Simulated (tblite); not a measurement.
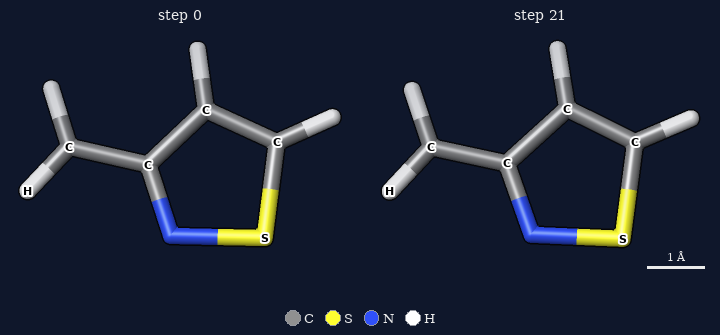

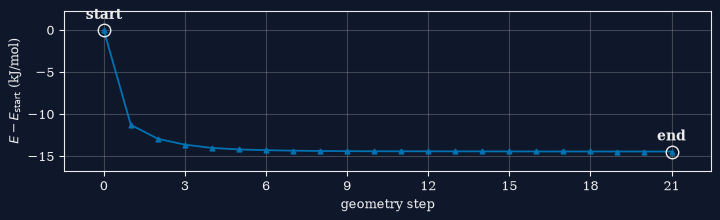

First and last geometry of a relaxation of C₄H₄NS (multiplicity 2), with the history of the run. A stick model, seen face on.

Computed with tblite 0.8.0, GFN2-xTB geometry optimisation, gas phase. 

### Read the history and describe the run.

It converged. The energy falls by 14.4 kJ/mol in 21 geometry steps. An H atom moves most after the best rigid fit: 0.042 Å. By element the largest moves are H 0.042 Å, S 0.039 Å, C 0.034 Å, N 0.023 Å. Near-neighbour distances that change, for instance: C–C 1.432 → 1.370 Å, N–S 1.652 → 1.607 Å, C–C 1.383 → 1.346 Å, C–C 1.414 → 1.448 Å. Bond angles that change, for instance: C–C–H 122.9° → 125.9°, C–N–S 109.3° → 111.9°, C–C–N 115.8° → 113.2°. Cost: 0.07 s on 1 thread of Arm Neoverse V2 (shared host).

```json
{"step": "0", "E − E(0), kJ/mol": "0.00"}
{"step": "1", "E − E(0), kJ/mol": "-11.27"}
{"step": "2", "E − E(0), kJ/mol": "-12.92"}
{"step": "3", "E − E(0), kJ/mol": "-13.62"}
{"step": "4", "E − E(0), kJ/mol": "-14.01"}
{"step": "5", "E − E(0), kJ/mol": "-14.19"}
{"step": "6", "E − E(0), kJ/mol": "-14.28"}
{"step": "7", "E − E(0), kJ/mol": "-14.34"}
{"step": "8", "E − E(0), kJ/mol": "-14.37"}
{"step": "9", "E − E(0), kJ/mol": "-14.39"}
{"step": "10", "E − E(0), kJ/mol": "-14.41"}
{"step": "11", "E − E(0), kJ/mol": "-14.41"}
{"step": "12", "E − E(0), kJ/mol": "-14.41"}
{"step": "13", "E − E(0), kJ/mol": "-14.42"}
{"step": "14", "E − E(0), kJ/mol": "-14.42"}
{"step": "15", "E − E(0), kJ/mol": "-14.43"}
{"step": "16", "E − E(0), kJ/mol": "-14.43"}
{"step": "17", "E − E(0), kJ/mol": "-14.43"}
{"step": "18", "E − E(0), kJ/mol": "-14.43"}
{"step": "19", "E − E(0), kJ/mol": "-14.44"}
{"step": "20", "E − E(0), kJ/mol": "-14.44"}
{"step": "21", "E − E(0), kJ/mol": "-14.44"}
```
